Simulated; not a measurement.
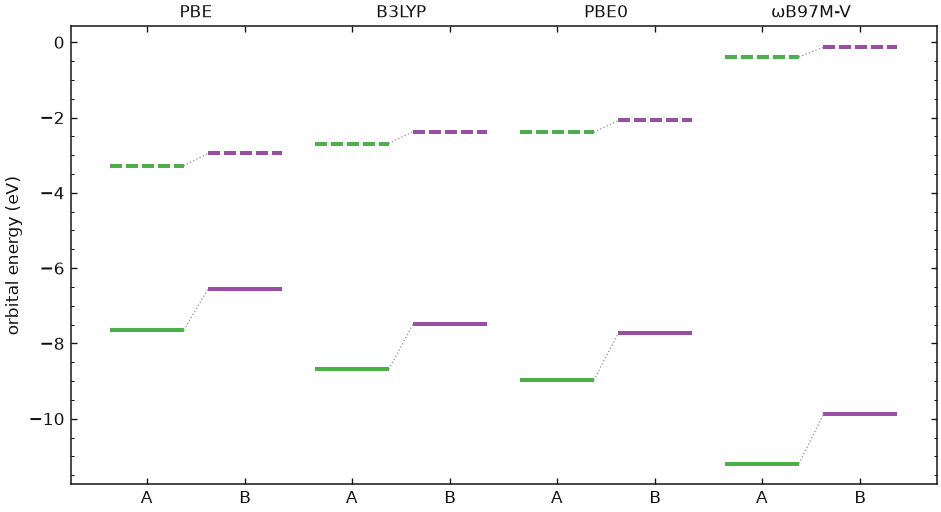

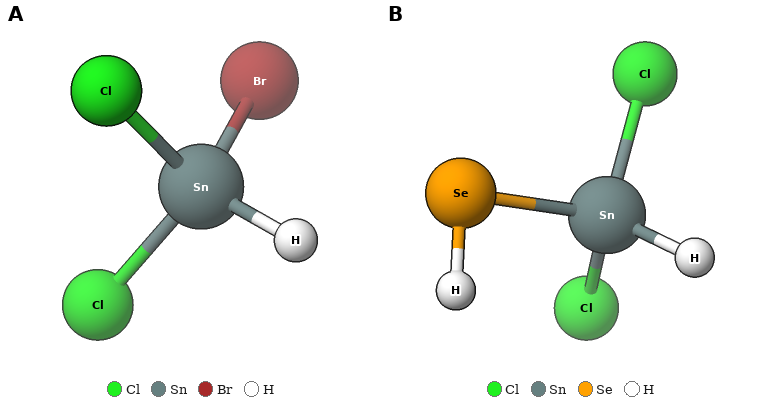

One change: A, SnHBrCl₂ (SMILES [Cl][SnH]([Cl])[Br]), becomes B, SnH₂SeCl₂ (SMILES [Cl][SnH]([Cl])[SeH]). Br on Sn is replaced by SeH. HOMO (solid) and LUMO (dashed) computed in def2-TZVPP at PBE0-D4/def2-TZVP geometries, both minima by their frequencies, gas phase.

What does the change do to HOMO and LUMO?

PBE: the HOMO rises by 1.11 eV, the LUMO rises by 0.33 eV, and the separation goes from 4.37 to 3.59 eV. B3LYP: the HOMO rises by 1.21 eV, the LUMO rises by 0.32 eV, and the separation goes from 6.00 to 5.10 eV. PBE0: the HOMO rises by 1.25 eV, the LUMO rises by 0.31 eV, and the separation goes from 6.59 to 5.65 eV. ωB97M-V: the HOMO rises by 1.31 eV, the LUMO rises by 0.26 eV, and the separation goes from 10.81 to 9.76 eV.

Do the functionals agree on the effect?

They agree on the direction for both levels; the HOMO shift lies between 1.11 and 1.31 eV and the LUMO shift between 0.26 and 0.33 eV, while the separations themselves differ by up to 6.4 eV between functionals.

Known limits of this run: core potentials past krypton; spin-orbit coupling is left out, and with Sn it can shift these values.
